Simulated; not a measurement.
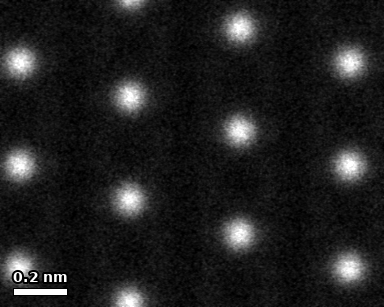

Dark-field STEM-like image of BeHgF₆ (R-3, No. 148) along [100]. Simulation: incoherent imaging, intensity Z^1.7 per atom, probe width 0.80 Å, thin sample. The probe carries 25 % of its weight in a tail 2.5 times as wide. The display is stretched by a gamma of 0.8; percentages refer to the linear signal. Shot noise and a slight drift were added. Structure: the geometry relaxed (final pressure about 20 GPa) with the program, DFT, PAW plane waves, r2scan; the starting structure was generated, so it need not be a known form of this composition.

### What can be read from this image?

The columns repeat on an oblique net of 3.89 × 4.35 Å with an angle of 107° (plane group p2). The brightest columns hold 1 Hg per repeat. The F and Be columns make no clear peak of their own: they are too faint or too near a brighter column. The shortest distance between visible columns is 3.89 Å in projection (between Hg columns). Along the beam the structure repeats every 4.49 Å (by the cell; the image doesn't show it).

| column | atoms along the beam per repeat | peak brightness |
| --- | --- | --- |
| Hg | 1 Hg | 100 % |
| F | 1 F | 5 % |
| Be | 1 Be | <5 % |

The run behind this (8 atoms in its input) needed 2.1 min of wall time on 2 threads of Intel Xeon Platinum 8375C (Ice Lake). Launch command: `dft run input.yaml --threads 2 --pin off --max-ram 2560MiB --backend cpu --events-out ev --progress --plain --runs-dir out`. The host was shared, and the program was a development build.
